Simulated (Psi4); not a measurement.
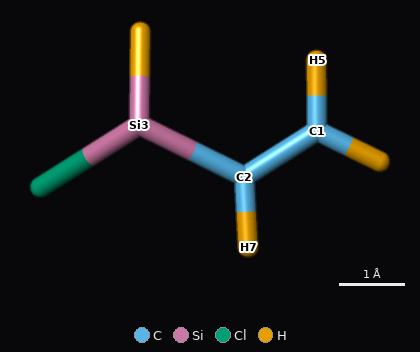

Figure 1. The structure as given in the input (stick view, seen on its broad side; atoms are numbered from 1 in the order of the input). Bond lengths as drawn: Cl–Si 2.06 Å, C–C 1.33 Å, C–H 1.09 Å, C–Si 1.84 Å and H–Si 1.49 Å.

**Run report: C2H4ClSi, property calculation**

System: C2H4ClSi, multiplicity 2, SMILES C=C[SiH]Cl.
Method: M06-L/def2-TZVP, UKS (Psi4 1.11).

The geometry comes from this level: PBE0-D4/def2-TZVP.

Input (c2h4clsi.inp)
```
memory 1600 mb

molecule {
  0 2
  C      1.22265280     1.94074873    -1.24665232
  C      1.18769287    -0.12604473     0.19917713
  Si    -1.70755653    -1.21433801     1.78975961
  Cl    -1.94944147    -5.09829211     1.77879920
  H     -0.48547064     3.00126303    -1.66409283
  H      2.95534269     2.65487623    -2.08342305
  H      2.95042940    -1.11682814     0.56994140
  H     -3.99922740    -0.14947734     0.55085517
  units bohr
  symmetry c1
}

set basis def2-TZVP
set reference uks
set puream true
set scf_type df
set dft_radial_points 99
set dft_spherical_points 590
set d_convergence 1e-10
set e_convergence 1e-10
set maxiter 100

result, w = energy("m06-l", return_wfn=True)
oeprop(w, "DIPOLE", "QUADRUPOLE", "MULLIKEN_CHARGES", "LOWDIN_CHARGES", title="M06-L")
```

Launch command:
```bash
psi4 -i c2h4clsi.inp -o c2h4clsi.out -n 1
```

What the program printed
```
Psi4 1.11 release

   => Loading Basis Set <=

    Name: DEF2-TZVP
    Role: ORBITAL
    Keyword: BASIS

         ---------------------------------------------------------
                                   SCF
                              UKS Reference
                        1 Threads,   1525 MiB Core
         ---------------------------------------------------------

  ==> Geometry <==

    Molecular point group: c1
    Full point group: C1

    Geometry (in Bohr), charge = 0, multiplicity = 2:

       Center              X                  Y                   Z               Mass
    ------------   -----------------  -----------------  -----------------  -----------------
         C            2.163390552251     3.985815905006    -2.313487672863    12.000000000000
         C            2.128430622251     1.919022445006    -0.867658222863    12.000000000000
         SI          -0.766818777749     0.830729165006     0.722924257137    27.976926534650
         CL          -1.008703717749    -3.053224934994     0.711963847137    34.968852682000
         H            0.455267112251     5.046330205006    -2.730928182863     1.007825032230
         H            3.896080442251     4.699943405006    -3.150258402863     1.007825032230
         H            3.891167152251     0.928239035006    -0.496893952863     1.007825032230
         H           -3.058489647749     1.895589835006    -0.515980182863     1.007825032230

  Running in c1 symmetry.

  Rotational constants: A =      0.53975  B =      0.06948  C =      0.06405 [cm^-1]
  Rotational constants: A =  16181.18450  B =   2082.99428  C =   1920.09626 [MHz]
  Nuclear repulsion =  182.848461684770228

  Charge       = 0
  Multiplicity = 2
  Electrons    = 47
  Nalpha       = 24
  Nbeta        = 23

  ==> Algorithm <==

  SCF Algorithm Type is DF.
  DIIS enabled.
  MOM disabled.
  Fractional occupation disabled.
  Guess Type is SAD.
  Energy threshold   = 1.00e-10
  Density threshold  = 1.00e-10
  Integral threshold = 1.00e-12

  ==> Primary Basis <==

  Basis Set: DEF2-TZVP
    Blend: DEF2-TZVP
    Number of shells: 64
    Number of basis functions: 160
    Number of Cartesian functions: 180
    Spherical Harmonics?: true
    Max angular momentum: 3

  ==> DFT Potential <==

   => LibXC <=

    Version 7.1.2

   => Composite Functional: M06-L <=

    M06-L Meta-GGA XC Functional

    Deriv               =              1
    GGA                 =           TRUE
    Meta                =           TRUE

    Exchange Hybrid     =          FALSE
    MP2 Hybrid          =          FALSE

   => Exchange Functionals <=

    1.0000   XC_MGGA_X_M06_L

   => Correlation Functionals <=

    1.0000   XC_MGGA_C_M06_L

   => LibXC Density Thresholds  <==

    XC_MGGA_C_M06_L:  1.00E-12
    XC_MGGA_X_M06_L:  1.00E-15

   => Molecular Quadrature <=

    Radial Scheme          =       TREUTLER
    Pruning Scheme         =           NONE
    Nuclear Scheme         =       TREUTLER

    Blocking Scheme        =         OCTREE
    BS radius alpha        =              1
    Pruning alpha          =              1
    Radial Points          =             99
    Spherical Points       =            590
    Total Points           =         443258
    Total Blocks           =           3189
    Max Points             =            256
    Max Functions          =            151
    Weights Tolerance      =       1.00E-15

   => Loading Basis Set <=

    Name: (DEF2-TZVP AUX)
    Role: JKFIT
    Keyword: DF_BASIS_SCF

  ==> Integral Setup <==

  DFHelper Memory: AOs need 0.094 GiB; user supplied 0.094 GiB.
  SCF_SUBTYPE=INCORE selected. In-core MEM_DF algorithm will be used.
  Using in-core AOs.

  ==> MemDFJK: Density-Fitted J/K Matrices <==

    J tasked:                   Yes
    K tasked:                    No
    wK tasked:                   No
    Memory [MiB]:                96
    Algorithm:                 Core
    Schwarz Cutoff:           1E-12
    Mask sparsity (%):       4.5625
    Fitting Condition:        1E-10

   => Auxiliary Basis Set <=

  Basis Set: (DEF2-TZVP AUX)
    Blend: DEF2-UNIVERSAL-JKFIT
    Number of shells: 150
    Number of basis functions: 478
    Number of Cartesian functions: 568
    Spherical Harmonics?: true
    Max angular momentum: 4

  Cached 25.0% of DFT collocation blocks in 0.966 [GiB].

  Minimum eigenvalue in the overlap matrix is 1.9212840485E-04.
  Reciprocal condition number of the overlap matrix is 2.6482414357E-05.
    Using symmetric orthogonalization.

  ==> Pre-Iterations <==

  SCF Guess: Superposition of Atomic Densities via on-the-fly atomic UHF (no occupation information).

   -------------------------
    Irrep   Nso     Nmo
   -------------------------
     A        160     160
   -------------------------
    Total     160     160
   -------------------------

  ==> Iterations <==

                           Total Energy        Delta E     RMS |[F,P]|

   @DF-UKS iter SAD:  -827.77865527398785   -8.27779e+02   0.00000e+00
   @DF-UKS iter   1:  -827.66539236114829    1.13263e-01   6.56795e-03 ADIIS/DIIS
   @DF-UKS iter   2:  -823.15778978121125    4.50760e+00   1.49136e-02 ADIIS/DIIS
   @DF-UKS iter   3:  -828.25891754493455   -5.10113e+00   2.03809e-03 ADIIS/DIIS
   @DF-UKS iter   4:  -828.27979971729178   -2.08822e-02   1.47064e-03 ADIIS/DIIS
   @DF-UKS iter   5:  -828.31310382145523   -3.33041e-02   6.17429e-04 ADIIS/DIIS
   @DF-UKS iter   6:  -828.31795170228577   -4.84788e-03   2.23773e-04 ADIIS/DIIS
   @DF-UKS iter   7:  -828.31870757901629   -7.55877e-04   9.08568e-05 DIIS
   @DF-UKS iter   8:  -828.31882362159911   -1.16043e-04   3.63424e-05 DIIS
   @DF-UKS iter   9:  -828.31884300107390   -1.93795e-05   1.07796e-05 DIIS
   @DF-UKS iter  10:  -828.31884509173494   -2.09066e-06   3.33226e-06 DIIS
   @DF-UKS iter  11:  -828.31884526031092   -1.68576e-07   1.09591e-06 DIIS
   @DF-UKS iter  12:  -828.31884527921125   -1.89003e-08   2.98998e-07 DIIS
   @DF-UKS iter  13:  -828.31884528066576   -1.45451e-09   9.47395e-08 DIIS
   @DF-UKS iter  14:  -828.31884528087608   -2.10321e-10   4.36298e-08 DIIS
   @DF-UKS iter  15:  -828.31884528093894   -6.28688e-11   2.00571e-08 DIIS
   @DF-UKS iter  16:  -828.31884528095668   -1.77351e-11   1.89819e-08 DIIS
   @DF-UKS iter  17:  -828.31884528096498   -8.29914e-12   9.19580e-09 DIIS
   @DF-UKS iter  18:  -828.31884528096714   -2.16005e-12   5.35074e-09 DIIS
   @DF-UKS iter  19:  -828.31884528096714    0.00000e+00   1.26303e-09 DIIS
   @DF-UKS iter  20:  -828.31884528096737   -2.27374e-13   5.19186e-10 DIIS
   @DF-UKS iter  21:  -828.31884528096759   -2.27374e-13   1.67889e-10 DIIS
   @DF-UKS iter  22:  -828.31884528096703    5.68434e-13   7.32438e-11 DIIS
  Energy and wave function converged.

  ==> Post-Iterations <==

   Electrons on quadrature grid:
      Nalpha   =   23.9999996188 ; deviation = -3.812e-07
      Nbeta    =   22.9999997510 ; deviation = -2.490e-07
      Ntotal   =   46.9999993698 ; deviation = -6.302e-07

   @Spin Contamination Metric:   5.751541365E-03
   @S^2 Expected:                7.500000000E-01
   @S^2 Observed:                7.557515414E-01
   @S   Expected:                5.000000000E-01
   @S   Observed:                5.000000000E-01

    Orbital Energies [Eh]
    ---------------------

    Alpha Occupied:

       1A   -101.170898     2A    -65.853631     3A    -10.070627
       4A    -10.059439     5A     -9.401610     6A     -7.107529
       7A     -7.102371     8A     -7.101584     9A     -5.267923
      10A     -3.580009    11A     -3.578123    12A     -3.574838
      13A     -0.794978    14A     -0.744537    15A     -0.565579
      16A     -0.488678    17A     -0.432053    18A     -0.389487
      19A     -0.359720    20A     -0.325117    21A     -0.322728
      22A     -0.292526    23A     -0.276784    24A     -0.185007

    Alpha Virtual:

      25A     -0.055207    26A      0.007387    27A      0.037954
      28A      0.053657    29A      0.071342    30A      0.085471
      31A      0.139307    32A      0.143747    33A      0.164052
      34A      0.184914    35A      0.192961    36A      0.198303
      37A      0.223450    38A      0.230651    39A      0.238602
      40A      0.250406    41A      0.268216    42A      0.285055
      43A      0.312826    44A      0.335275    45A      0.348964
      46A      0.360405    47A      0.389853    48A      0.397405
      49A      0.412927    50A      0.419696    51A      0.424675
      52A      0.431350    53A      0.455021    54A      0.501547
      55A      0.526591    56A      0.540138    57A      0.556187
      58A      0.574519    59A      0.599399    60A      0.628574
      61A      0.647571    62A      0.660764    63A      0.750252
      64A      0.824970    65A      0.878243    66A      0.881894
      67A      0.902169    68A      0.938514    69A      0.995927
      70A      1.000360    71A      1.023109    72A      1.029078
      73A      1.060644    74A      1.093464    75A      1.105351
      76A      1.121933    77A      1.180524    78A      1.205526
      79A      1.252012    80A      1.274450    81A      1.284218
      82A      1.323926    83A      1.343069    84A      1.370149
      85A      1.430902    86A      1.450737    87A      1.521335
      88A      1.527445    89A      1.570987    90A      1.614217
      91A      1.671934    92A      1.693579    93A      1.760791
      94A      1.779466    95A      1.792863    96A      1.813671
      97A      1.827999    98A      1.841464    99A      1.865352
     100A      1.917430   101A      1.952846   102A      1.980655
     103A      2.022132   104A      2.062960   105A      2.117785
     106A      2.125059   107A      2.150242   108A      2.180174
     109A      2.226856   110A      2.245216   111A      2.289142
     112A      2.329948   113A      2.337540   114A      2.350555
     115A      2.369526   116A      2.421830   117A      2.469971
     118A      2.499586   119A      2.551590   120A      2.591080
     121A      2.617442   122A      2.689470   123A      2.728085
     124A      2.781743   125A      2.847400   126A      2.869945
     127A      2.895521   128A      2.935577   129A      2.987446
     130A      3.007909   131A      3.108388   132A      3.165937
     133A      3.199004   134A      3.206996   135A      3.226806
     136A      3.305057   137A      3.418360   138A      3.425470
     139A      3.487036   140A      3.522044   141A      3.653104
     142A      3.770764   143A      3.793395   144A      4.044331
     145A      4.155158   146A      4.393461   147A      4.443218
     148A      4.568200   149A      4.675609   150A      4.749801
     151A      6.115238   152A      6.292861   153A      6.573991
     154A     10.738811   155A     10.833905   156A     10.850354
     157A     11.410866   158A     22.053058   159A     22.624337
     160A     24.969233

    Beta Occupied:

       1A   -101.170152     2A    -65.849822     3A    -10.068815
       4A    -10.059355     5A     -9.401141     6A     -7.106690
       7A     -7.101078     8A     -7.100941     9A     -5.265421
      10A     -3.576500    11A     -3.572504    12A     -3.571410
      13A     -0.790675    14A     -0.740506    15A     -0.559532
      16A     -0.476642    17A     -0.427052    18A     -0.386232
      19A     -0.352437    20A     -0.320652    21A     -0.313370
      22A     -0.288229    23A     -0.270730

    Beta Virtual:

      24A     -0.122809    25A     -0.041517    26A      0.017438
      27A      0.048811    28A      0.060008    29A      0.071928
      30A      0.087008    31A      0.138739    32A      0.145742
      33A      0.165267    34A      0.181431    35A      0.194080
      36A      0.202384    37A      0.225278    38A      0.242042
      39A      0.245288    40A      0.251482    41A      0.271073
      42A      0.297986    43A      0.313588    44A      0.337501
      45A      0.348319    46A      0.361764    47A      0.392641
      48A      0.396810    49A      0.413964    50A      0.426150
      51A      0.428787    52A      0.432381    53A      0.460387
      54A      0.500292    55A      0.529108    56A      0.545667
      57A      0.561139    58A      0.587492    59A      0.604220
      60A      0.632866    61A      0.653515    62A      0.668691
      63A      0.755001    64A      0.830749    65A      0.886942
      66A      0.889641    67A      0.909868    68A      0.948625
      69A      0.995194    70A      1.009102    71A      1.031880
      72A      1.040289    73A      1.077307    74A      1.105513
      75A      1.118480    76A      1.139997    77A      1.189808
      78A      1.213495    79A      1.263633    80A      1.283567
      81A      1.298654    82A      1.337399    83A      1.359052
      84A      1.385285    85A      1.442898    86A      1.450931
      87A      1.524139    88A      1.536203    89A      1.567748
      90A      1.614194    91A      1.675042    92A      1.696929
      93A      1.761214    94A      1.778353    95A      1.793178
      96A      1.818072    97A      1.824791    98A      1.844579
      99A      1.867260   100A      1.921714   101A      1.951828
     102A      1.980883   103A      2.024015   104A      2.064111
     105A      2.123788   106A      2.127578   107A      2.152687
     108A      2.182091   109A      2.229010   110A      2.244953
     111A      2.290640   112A      2.329826   113A      2.338524
     114A      2.351854   115A      2.370475   116A      2.422706
     117A      2.461711   118A      2.505917   119A      2.557074
     120A      2.594555   121A      2.617883   122A      2.694953
     123A      2.728110   124A      2.781631   125A      2.839044
     126A      2.877729   127A      2.896902   128A      2.937693
     129A      2.994777   130A      3.004780   131A      3.111892
     132A      3.170521   133A      3.202075   134A      3.208054
     135A      3.229843   136A      3.307418   137A      3.419293
     138A      3.429228   139A      3.489021   140A      3.527379
     141A      3.651878   142A      3.773751   143A      3.792327
     144A      4.041211   145A      4.131706   146A      4.399063
     147A      4.448789   148A      4.562046   149A      4.669965
     150A      4.759342   151A      6.115177   152A      6.293787
     153A      6.580245   154A     10.741549   155A     10.834862
     156A     10.851115   157A     11.414157   158A     22.052273
     159A     22.624782   160A     24.969340

    Final Occupation by Irrep:
              A
    DOCC [    23 ]
    SOCC [     1 ]
    NA   [    24 ]
    NB   [    23 ]

  @DF-UKS Final Energy:  -828.31884528096703

   => Energetics <=

    Nuclear Repulsion Energy =            182.8484616847702284
    One-Electron Energy =               -1505.4728802229060420
    Two-Electron Energy =                 555.8550750855581555
    DFT Exchange-Correlation Energy =     -61.5495018283893671
    Empirical Dispersion Energy =           0.0000000000000000
    VV10 Nonlocal Energy =                  0.0000000000000000
    Total Energy =                       -828.3188452809670252

  UHF NO Occupations:
  HONO-2 :   22  A 1.9996316
  HONO-1 :   23  A 1.9980476
  HONO-0 :   24  A 1.0000000
  LUNO+0 :   25  A 0.0019524
  LUNO+1 :   26  A 0.0003684
  LUNO+2 :   27  A 0.0002655
  LUNO+3 :   28  A 0.0001625

Computation Completed

Properties will be evaluated at   0.000000,   0.000000,   0.000000 [a0]

Properties computed using the SCF density matrix

 Multipole Moments:

 ------------------------------------------------------------------------------------
     Multipole            Electronic (a.u.)      Nuclear  (a.u.)        Total (a.u.)
 ------------------------------------------------------------------------------------

 L = 1.  Multiply by 2.5417464519 to convert [e a0] to [Debye]
 Dipole X            :         -2.7629019            3.0515260            0.2886241
 Dipole Y            :         -7.1201364            7.7245170            0.6043806
 Dipole Z            :          3.5644685           -3.7566111           -0.1921425
 Magnitude           :                                                    0.6967772

 ------------------------------------------------------------------------------------

	total time  =        103 seconds =       1.72 minutes

Properties will be evaluated at   0.000000,   0.000000,   0.000000 [a0]

Properties computed using the M06-L density matrix

 Multipole Moments:

 ------------------------------------------------------------------------------------
     Multipole            Electronic (a.u.)      Nuclear  (a.u.)        Total (a.u.)
 ------------------------------------------------------------------------------------

 L = 1.  Multiply by 2.5417464519 to convert [e a0] to [Debye]
 Dipole X            :         -2.7629019            3.0515260            0.2886241
 Dipole Y            :         -7.1201364            7.7245170            0.6043806
 Dipole Z            :          3.5644685           -3.7566111           -0.1921425
 Magnitude           :                                                    0.6967772

 L = 2.  Multiply by 1.3450342976 to convert [e a0^2] to [Debye ang]
 Quadrupole XX       :       -148.0840706          120.6744740          -27.4095966
 Quadrupole XY       :       -138.1469534          138.1056995           -0.0412539
 Quadrupole XZ       :         74.4867572          -74.9523619           -0.4656048
 Quadrupole YY       :       -365.8140134          337.5647143          -28.2492991
 Quadrupole YZ       :        122.8330220         -123.8902725           -1.0572506
 Quadrupole ZZ       :        -99.4082166           70.4594175          -28.9487991
 Traceless XX        :         56.3513630          -55.5583946            0.7929684
 Traceless YY        :       -161.3785799          161.3318457           -0.0467342
 Traceless ZZ        :        105.0272169         -105.7734511           -0.7462342

 ------------------------------------------------------------------------------------
  Mulliken Charges: (a.u.)
   Center  Symbol    Alpha    Beta     Spin     Total
       1     C     3.14935  2.99484  0.15451 -0.14418
       2     C     3.09875  3.14169 -0.04294 -0.24045
       3    SI     7.14858  6.34718  0.80141  0.50424
       4    CL     8.68240  8.61868  0.06371 -0.30108
       5     H     0.46066  0.46366 -0.00300  0.07568
       6     H     0.45877  0.45964 -0.00086  0.08159
       7     H     0.46233  0.46013  0.00220  0.07755
       8     H     0.53916  0.51418  0.02498 -0.05334

   Total alpha = 24.00000, Total beta = 23.00000, Total charge = -0.00000

  Lowdin Charges: (a.u.)
   Center  Symbol    Alpha    Beta     Spin     Total
       1     C     3.14740  3.02909  0.11831 -0.17648
       2     C     3.18575  3.16085  0.02491 -0.34660
       3    SI     7.37358  6.61708  0.75650  0.00934
       4    CL     8.44035  8.35947  0.08088  0.20019
       5     H     0.44353  0.44305  0.00047  0.11342
       6     H     0.44487  0.44289  0.00199  0.11224
       7     H     0.43379  0.43394 -0.00016  0.13227
       8     H     0.53074  0.51363  0.01710 -0.04437

  Total alpha = 24.00000, Total beta = 23.00000, Total charge = -0.00000

    Psi4 run time: 0:01:43.51
```

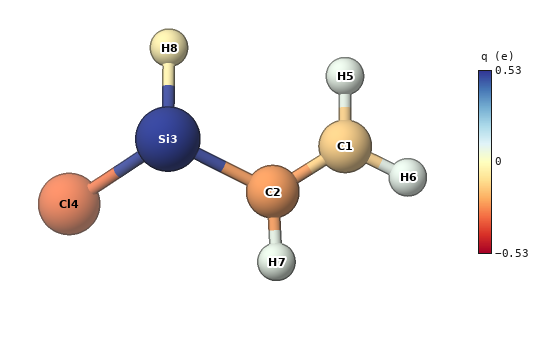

Figure 2. Mulliken charges, as the colour of each atom (ball-and-stick view, seen on its broad side; atoms are numbered from 1 in the order of the input; Mulliken charges depend strongly on the basis). By element: C −0.24 to −0.14, Si +0.50, Cl −0.30 and H −0.05 to +0.08 e.

Summary

| quantity | value |
| --- | --- |
| outcome | converged |
| total energy | −828.318845 hartree |
| basis functions | 160 |
| ⟨S²⟩ | 0.756 |
| dipole moment | 1.77 D |
| hardware | 1 thread of Intel Xeon (Granite Rapids), 12 GiB of memory available, shared host |
| wall time | 1.7 min |
| peak memory | 1.3 GiB |
